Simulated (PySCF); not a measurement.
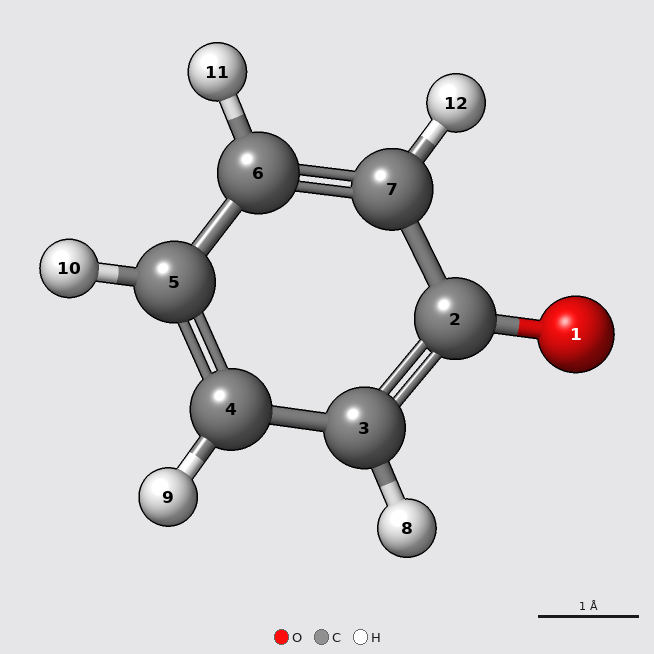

State: charge −1, singlet. The computed structure is the end point of a PBE0-D3(BJ)/def2-SVP optimisation. No frequency run is at hand to confirm it as a minimum.

List the bonds and their lengths.

| bond | length (Å) | order |
| --- | --- | --- |
| O1–C2 | 1.253 | single |
| C2–C3 | 1.451 | aromatic |
| C2–C7 | 1.451 | aromatic |
| C3–C4 | 1.386 | aromatic |
| C3–H8 | 1.096 | single |
| C4–C5 | 1.403 | aromatic |
| C4–H9 | 1.099 | single |
| C5–C6 | 1.403 | aromatic |
| C5–H10 | 1.094 | single |
| C6–C7 | 1.387 | aromatic |
| C6–H11 | 1.099 | single |
| C7–H12 | 1.096 | single |

The PBE0-D3(BJ)/def2-SVP geometry optimisation behind this (12 atoms in its input) took 74 s of wall time on one thread (processor not recorded).
